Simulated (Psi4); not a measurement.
Excited-state calculation, with input and output: PH3O2

- system: PH3O2
- method: TDDFT (BHLYP)/cc-pVDZ, RKS (Psi4 1.11)

The geometry comes from this level: GFN2-xTB.

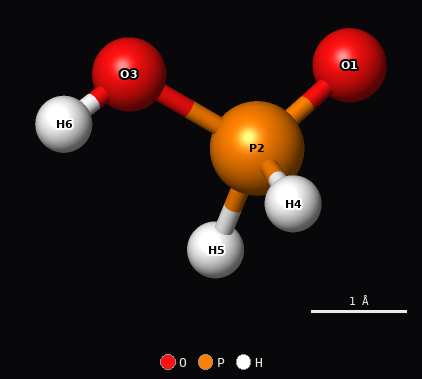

Fig. 1: The structure as given in the input (ball-and-stick view, seen at a tilt; atoms are numbered from 1 in the order of the input).

Input file (calc.inp)
```python
memory 1.6 GB

molecule {
  O     -0.54446789    -2.86644997    -1.71692957
  P     -0.30590887    -0.34032078    -0.70193877
  O      1.01187275    -0.34971272     2.01620549
  H     -2.55354912     0.95678723    -0.29600670
  H      1.16439255     1.32932784    -2.09855976
  H      1.22766058     1.27036839     2.79721040
  units bohr
  symmetry c1
}

set {
  basis                cc-pVDZ
  puream               true
  scf_type             pk
  dft_radial_points    99
  dft_spherical_points 590
  save_jk              true
}

from psi4.driver.procrouting.response.scf_response import tdscf_excitations
E, wfn = energy('bhhlyp', return_wfn=True)
states = tdscf_excitations(wfn, states=2, tda=False)
```

Launched with:
```bash
psi4 -i calc.inp -o calc.out -n 1
```

Output
```
Psi4 1.11 release

   => Loading Basis Set <=

    Name: CC-PVDZ
    Role: ORBITAL
    Keyword: BASIS

         ---------------------------------------------------------
                                   SCF
                              RKS Reference
                        1 Threads,   1525 MiB Core
         ---------------------------------------------------------

  ==> Geometry <==

    Molecular point group: c1
    Full point group: C1

    Geometry (in Bohr), charge = 0, multiplicity = 1:

       Center              X                  Y                   Z               Mass
    ------------   -----------------  -----------------  -----------------  -----------------
         O           -0.511706812329    -1.981443973241    -1.466138045405    15.994914619570
         P           -0.273147792329     0.544685216759    -0.451147245405    30.973761998420
         O            1.044633827671     0.535293276759     2.266997014595    15.994914619570
         H           -2.520788042329     1.841793226759    -0.045215175405     1.007825032230
         H            1.197153627671     2.214333836759    -1.847768235405     1.007825032230
         H            1.260421657671     2.155374386759     3.048001924595     1.007825032230

  Running in c1 symmetry.

  Rotational constants: A =      0.99113  B =      0.29132  C =      0.24076 [cm^-1]
  Rotational constants: A =  29713.37886  B =   8733.52334  C =   7217.87212 [MHz]
  Nuclear repulsion =  125.548169897646829

  Charge       = 0
  Multiplicity = 1
  Electrons    = 34
  Nalpha       = 17
  Nbeta        = 17

  ==> Algorithm <==

  SCF Algorithm Type is PK.
  DIIS enabled.
  MOM disabled.
  Fractional occupation disabled.
  Guess Type is SAD.
  Energy threshold   = 1.00e-06
  Density threshold  = 1.00e-06
  Integral threshold = 1.00e-12

  ==> Primary Basis <==

  Basis Set: CC-PVDZ
    Blend: CC-PVDZ
    Number of shells: 29
    Number of basis functions: 61
    Number of Cartesian functions: 64
    Spherical Harmonics?: true
    Max angular momentum: 2

  ==> DFT Potential <==

   => LibXC <=

    Version 7.1.2

   => Composite Functional: BHANDHLYP <=

    BHandHLYP Hyb-GGA Exchange-Correlation Functional

    Defined through Gaussian implementation.

    Deriv               =              1
    GGA                 =           TRUE
    Meta                =          FALSE

    Exchange Hybrid     =           TRUE
    MP2 Hybrid          =          FALSE

   => Exchange Functionals <=

    0.5000         Becke 88

   => Exact (HF) Exchange <=

    0.5000               HF

   => Correlation Functionals <=

    1.0000   Lee, Yang & Parr

   => LibXC Density Thresholds  <==

    XC_HYB_GGA_XC_BHANDHLYP:  1.00E-15

   => Molecular Quadrature <=

    Radial Scheme          =       TREUTLER
    Pruning Scheme         =           NONE
    Nuclear Scheme         =       TREUTLER

    Blocking Scheme        =         OCTREE
    BS radius alpha        =              1
    Pruning alpha          =              1
    Radial Points          =             99
    Spherical Points       =            590
    Total Points           =         333281
    Total Blocks           =           2468
    Max Points             =            256
    Max Functions          =             61
    Weights Tolerance      =       1.00E-15

  ==> Integral Setup <==

  Using in-core PK algorithm.
   Calculation information:
      Number of atoms:                   6
      Number of AO shells:              29
      Number of primitives:            109
      Number of atomic orbitals:        64
      Number of basis functions:        61

      Integral cutoff                 1.00e-12
      Number of threads:                 1

  Performing in-core PK
  Using 3577772 doubles for integral storage.
  We computed 94615 shell quartets total.
  Whereas there are 94830 unique shell quartets.

  ==> DiskJK: Disk-Based J/K Matrices <==

    J tasked:                  Yes
    K tasked:                  Yes
    wK tasked:                  No
    Memory [MiB]:              593
    Schwarz Cutoff:          1E-12

  Cached 100.0% of DFT collocation blocks in 0.538 [GiB].

  Minimum eigenvalue in the overlap matrix is 1.5811558394E-02.
  Reciprocal condition number of the overlap matrix is 3.8827936104E-03.
    Using symmetric orthogonalization.

  ==> Pre-Iterations <==

  SCF Guess: Superposition of Atomic Densities via on-the-fly atomic UHF (no occupation information).

   -------------------------
    Irrep   Nso     Nmo
   -------------------------
     A         61      61
   -------------------------
    Total      61      61
   -------------------------

  ==> Iterations <==

                        Total Energy        Delta E     RMS |[F,P]|

   @RKS iter SAD:  -493.31955790118809   -4.93320e+02   0.00000e+00
   @RKS iter   1:  -493.30344612513335    1.61118e-02   1.23388e-02 DIIS/ADIIS
   @RKS iter   2:  -493.08969995026996    2.13746e-01   1.72208e-02 DIIS/ADIIS
   @RKS iter   3:  -493.52373365546629   -4.34034e-01   1.66032e-03 DIIS/ADIIS
   @RKS iter   4:  -493.52680666424965   -3.07301e-03   7.86836e-04 DIIS/ADIIS
   @RKS iter   5:  -493.52765210276658   -8.45439e-04   7.59724e-05 DIIS
   @RKS iter   6:  -493.52766368763025   -1.15849e-05   1.74607e-05 DIIS
   @RKS iter   7:  -493.52766429905557   -6.11425e-07   2.44437e-06 DIIS
   @RKS iter   8:  -493.52766431700547   -1.79499e-08   6.66338e-07 DIIS
  Energy and wave function converged.

  ==> Post-Iterations <==

   Electrons on quadrature grid:
      Ntotal   =   34.0000000819 ; deviation = 8.193e-08

    Orbital Energies [Eh]
    ---------------------

    Doubly Occupied:

       1A    -78.305262     2A    -19.727786     3A    -19.635567
       4A     -7.024461     5A     -5.087582     6A     -5.085754
       7A     -5.085057     8A     -1.207992     9A     -1.107908
      10A     -0.736474    11A     -0.633765    12A     -0.552332
      13A     -0.487504    14A     -0.446676    15A     -0.422502
      16A     -0.366733    17A     -0.348499

    Virtual:

      18A      0.061379    19A      0.096149    20A      0.120569
      21A      0.153648    22A      0.157760    23A      0.362671
      24A      0.440955    25A      0.467164    26A      0.525027
      27A      0.535912    28A      0.551355    29A      0.561552
      30A      0.628260    31A      0.714821    32A      0.878423
      33A      0.899658    34A      0.971642    35A      1.056478
      36A      1.128339    37A      1.168927    38A      1.206599
      39A      1.208202    40A      1.338022    41A      1.358607
      42A      1.389689    43A      1.475884    44A      1.497900
      45A      1.644460    46A      1.653969    47A      1.882061
      48A      2.000804    49A      2.105313    50A      2.122035
      51A      2.209275    52A      2.776773    53A      2.790491
      54A      2.836057    55A      2.875993    56A      2.998220
      57A      3.058451    58A      3.082895    59A      3.250282
      60A      3.443344    61A      3.739379

    Final Occupation by Irrep:
              A
    DOCC [    17 ]
    NA   [    17 ]
    NB   [    17 ]

  @RKS Final Energy:  -493.52766431700547

   => Energetics <=

    Nuclear Repulsion Energy =            125.5481698976468294
    One-Electron Energy =                -930.2172833368538249
    Two-Electron Energy =                 332.6361596731915142
    DFT Exchange-Correlation Energy =     -21.4947105509900105
    Empirical Dispersion Energy =           0.0000000000000000
    VV10 Nonlocal Energy =                  0.0000000000000000
    Total Energy =                       -493.5276643170054740

Computation Completed

Properties will be evaluated at   0.000000,   0.000000,   0.000000 [a0]

Properties computed using the SCF density matrix

 Multipole Moments:

 ------------------------------------------------------------------------------------
     Multipole            Electronic (a.u.)      Nuclear  (a.u.)        Total (a.u.)
 ------------------------------------------------------------------------------------

 L = 1.  Multiply by 2.5417464519 to convert [e a0] to [Debye]
 Dipole X            :         -0.0421967            0.1029865            0.0607897
 Dipole Y            :         -0.9315889            2.8125741            1.8809853
 Dipole Z            :         -0.2799991            0.7946816            0.5146825
 Magnitude           :                                                    1.9510764

 ------------------------------------------------------------------------------------

	total time  =          6 seconds =       0.10 minutes

******************************************************************************************
**********                               WARNING                                **********
**********       The names of excited state variables changed between 1.5       **********
**********     and 1.6. For a quick solution, remove the symmetry specifier     **********
**********   from the variable name. For full details, see 'Notes on Psivars'   **********
**********                        in the documentation.                         **********
******************************************************************************************

         ---------------------------------------------------------
                         TDSCF excitation energies
         ---------------------------------------------------------

  ==> Options <==

     Residual threshold  : 1.0000e-04
     Initial guess       : denominators
     Reference           : RHF
     Solver type         : RPA (Hamiltonian)

  ==> Requested Excitations <==

      2 singlet states with A symmetry

  ==> Seeking the lowest 2 singlet states with A symmetry

                        Generalized Hamiltonian Solver

  ==> Options <==

    Max number of iterations        = 60
    Eigenvector tolerance           = 1.0000e-04
    Max number of expansion vectors = 400

  => Iterations <=
                              Max[D[value]]     Max[|R|]   # vectors
  HamiltonianSolver iter   1:   3.22297e-01  1.21297e-01      8
  HamiltonianSolver iter   2:   5.07381e-03  3.25703e-02     12
  HamiltonianSolver iter   3:   2.56010e-04  9.63309e-03     16
  HamiltonianSolver iter   4:   2.22766e-05  3.25944e-03     20
  HamiltonianSolver iter   5:   2.24927e-06  1.20735e-03     24
  HamiltonianSolver iter   6:   2.16417e-07  3.96655e-04     28
  HamiltonianSolver iter   7:   3.10847e-08  1.25724e-04     32
  HamiltonianSolver iter   8:   2.85812e-09  4.78354e-05     34      Converged

******************************************************************************************
**********                               WARNING                                **********
**********  Length-gauge rotatory strengths are **NOT** gauge-origin invariant  **********
******************************************************************************************

                                    Excitation Energy         Total Energy        Oscillator Strength             Rotatory Strength
     #   Sym: GS->ES (Trans)        au              eV              au          au (length)    au (velocity)    au (length)    au (velocity)
    ---- -------------------- --------------- --------------- --------------- --------------- --------------- --------------- ---------------
     1        A->A (1 A)       0.29014         7.89514        -493.23752       0.0197          0.0261          0.0000          0.0000
     2        A->A (1 A)       0.31792         8.65094        -493.20975       0.0008          0.0047          0.0000          0.0000

Contributing excitations and de-excitations
Only contributions with abs(coeff) > 1.00e-01 will be printed:

Excited State    1 (1 A):   0.29014 au   157.04 nm f = 0.0197
  Sums of squares: Xssq =  1.001175e+00; Yssq =  1.175305e-03; Xssq - Yssq =  1.000000e+00
     17a  ->  18a     0.890393 (79.280%)
     17a  ->  20a     0.344871 (11.894%)
     17a  ->  21a    -0.260331 ( 6.777%)

Excited State    2 (1 A):   0.31792 au   143.32 nm f = 0.0008
  Sums of squares: Xssq =  1.000592e+00; Yssq =  5.919108e-04; Xssq - Yssq =  1.000000e+00
     17a  ->  18a    -0.252152 ( 6.358%)
     17a  ->  19a     0.392891 (15.436%)
     17a  ->  20a     0.810592 (65.706%)
     17a  ->  21a     0.336013 (11.290%)

******************************************************************************************
**********                               WARNING                                **********
**********       The names of excited state variables changed between 1.5       **********
**********     and 1.6. For a quick solution, remove the symmetry specifier     **********
**********   from the variable name. For full details, see 'Notes on Psivars'   **********
**********                        in the documentation.                         **********
******************************************************************************************

    Psi4 run time: 0:00:20.97
```

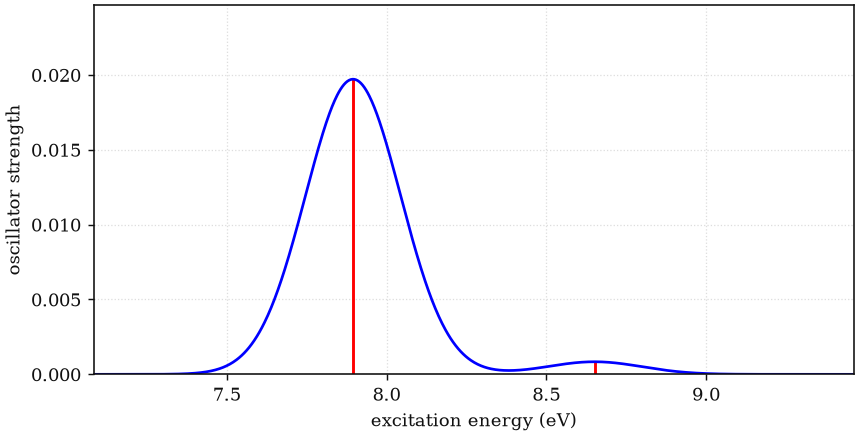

Fig. 2: Computed excitations as sticks (degenerate states added up, dark ones marked on the axis), with a Gaussian envelope of 0.35 eV full width at half maximum, scaled to the tallest. Of the 2 states the lowest lies at 7.90 eV (f = 0.020); the strongest line is at 7.90 eV, or 157 nm (f = 0.020).

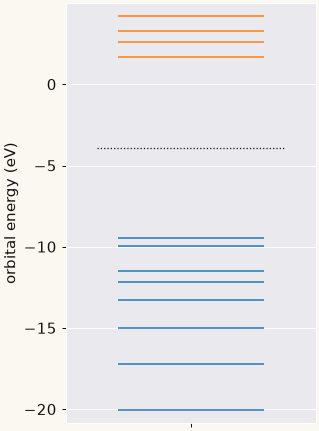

Fig. 3: Orbital energies near the frontier; the dotted line parts filled from empty levels, and levels within 0.02 eV of each other stand side by side. Highest filled −9.48 eV, lowest empty 1.67 eV, 11.15 eV apart.

Key numbers

- outcome: converged
- total energy: −493.527664 hartree
- basis functions: 61
- HOMO: −9.48 eV
- LUMO: 1.67 eV
- dipole moment: 4.96 D
- lowest excitation: 7.90 eV
- hardware: 1 thread of Intel Xeon (Sapphire Rapids), 16 GiB of memory available, shared host
- wall time: 22 s
- peak memory: 0.9 GiB
